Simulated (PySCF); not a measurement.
## Electronic structure of C2H8BF2NSi in real space

The calculation's input:

```
{"job": {"kind": "uv", "xc": "CAM-B3LYP", "basis": "def2-SVPD", "ip": true}, "charge": 0, "multiplicity": 1}
C     -0.793410     0.839971     1.006811
N     -0.469082    -0.266785     0.140501
C     -1.539246    -1.218553    -0.017241
Si     0.812092    -0.155906    -1.025099
B      2.446108     0.711224    -0.184972
F      3.550279     0.898031    -0.884060
F      2.483733     1.127082     1.068557
H     -1.636703     1.451984     0.626680
H      0.072225     1.504814     1.137200
H     -1.078610     0.478544     2.012329
H     -1.209614    -2.078816    -0.619598
H     -1.862886    -1.606530     0.966386
H     -2.434836    -0.786530    -0.509681
H      1.149822    -1.542717    -1.475700
H      0.498286     0.621642    -2.278714
```

Launched as:

```sh
OMP_NUM_THREADS=1 python probes_run.py task.json out
```

Geometry: PBE0-D3(BJ)/def2-SVP.

The calculation used PySCF, CAM-B3LYP/def2-SVPD, SCF density, gas phase.

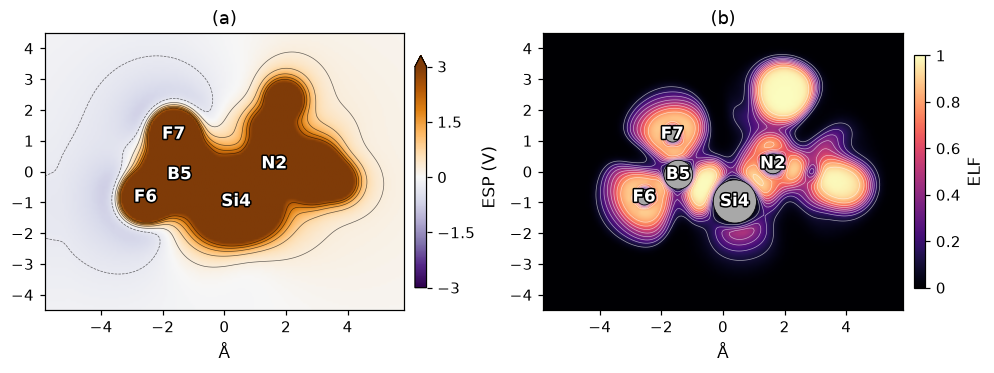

Figure 1. (a) electrostatic potential; (b) ELF on the plane of atoms N2, Si4 and B5. Grey discs cover the atomic cores in the ELF map.

Q: Interpret the plot.

A: Atoms in the plane: N, Si, B and F. B–F (1.32 Å): the ELF peaks at about 0.85 between the atoms (a shared but strongly polarised pair). Si–N (1.74 Å): the ELF peaks at about 0.90 between the atoms: a polar covalent bond. Si–B (2.03 Å): the ELF peaks at about 1 between the atoms, as expected for a covalent bond. The ELF also peaks beside F6 and F7, away from the bonds: lone-pair regions. In this plane, outside the dense part of the molecule, the potential is most negative (−0.7 V) near F6.

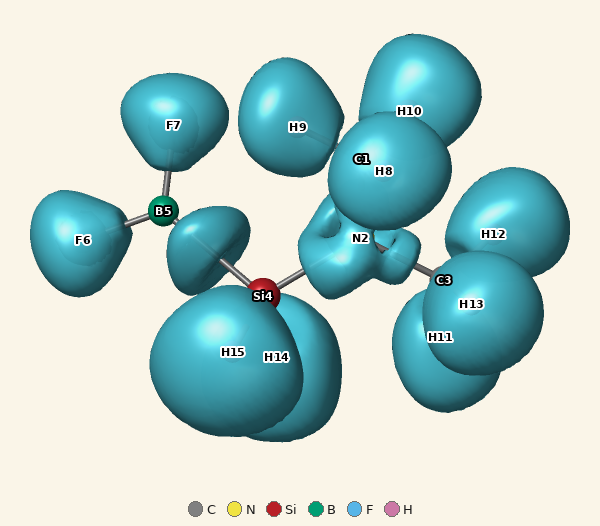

Figure 2. Isosurface of the electron localisation function at 0.75 (cyan), seen at a tilt. Only the valence region is drawn (cores and ρ < 0.01 e/Å³ removed).

Q: Where are the electrons localised?

A: The ELF exceeds this value in one region between bonded B–Si atoms (shared pairs), eight regions around hydrogen nuclei, two regions on F in which the atom's valence shell and bonds are merged and one region on N in which the atom's valence shell and bonds are merged. Along the contacts the grid gives the following. C–N (1.44 Å): the ELF peaks at about 0.95 between the atoms, as expected for a covalent bond.

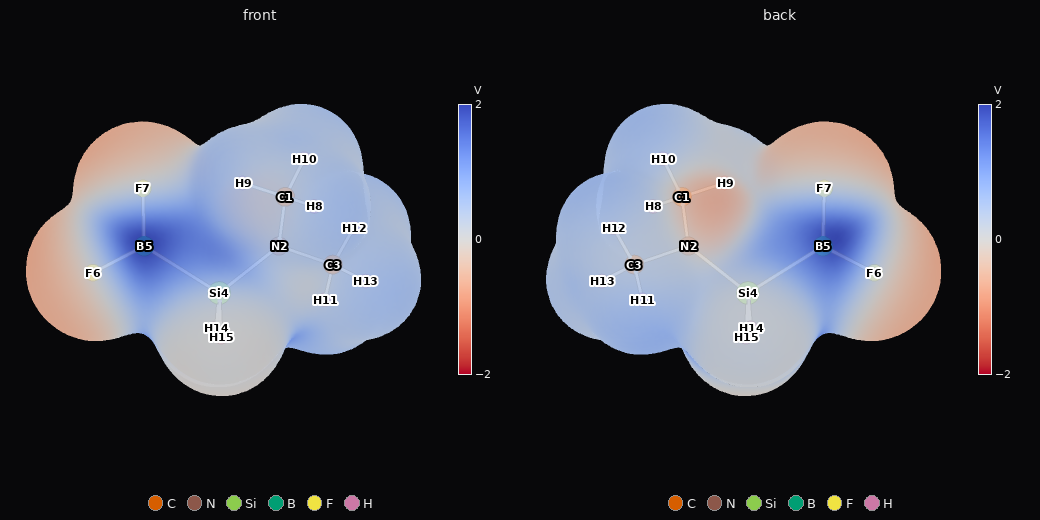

Figure 3. The electrostatic potential painted on the density surface at 0.002 e/bohr³, seen from the front and from behind; the colour scale runs from red (negative) to blue (positive).

Q: Where is the surface potential most negative and most positive?

A: The most negative region (about −0.7 V, or −16 kcal/mol for a unit charge) lies over N2, F6 and F7, the most positive (about +1.9 V, or +44 kcal/mol for a unit charge) over B5.

Q: What dipole moment does the calculation give?

A: Its dipole moment is 1.81 D.

Cost: the TDDFT CAM-B3LYP/def2-SVPD run behind this (15 atoms in its input) took 2.6 min on one thread of Arm Neoverse N1, with a peak memory of 1 GiB. The host was shared with other jobs.
